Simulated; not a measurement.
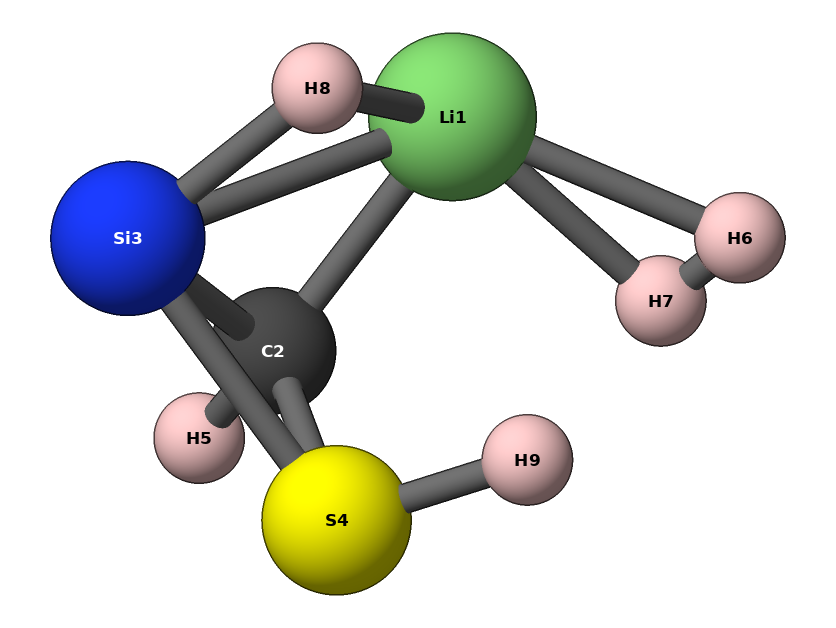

The questions are on Mulliken charges. The geometry was computed by an optimisation with PBE0-D4/def2-TZVP. No frequency run is at hand to confirm it as a minimum. Properties computed with RKS PBE0-D4/def2-TZVP.

Give the Mulliken charges atom by atom.

```csv
atom,value (e)
Li1,0.66
C2,−0.72
Si3,−0.04
S4,−0.04
H5,0.14
H6,−0.02
H7,0.05
H8,−0.15
H9,0.13
```

Mulliken values depend strongly on the basis set and can even reverse the polarity of a bond.

A run of the PBE0-D4/def2-TZVP calculation behind this (9 atoms in its input) took 44 s of wall time on 2 threads of Intel Xeon Platinum 8175M. The host was shared with other jobs. The program was a development build.
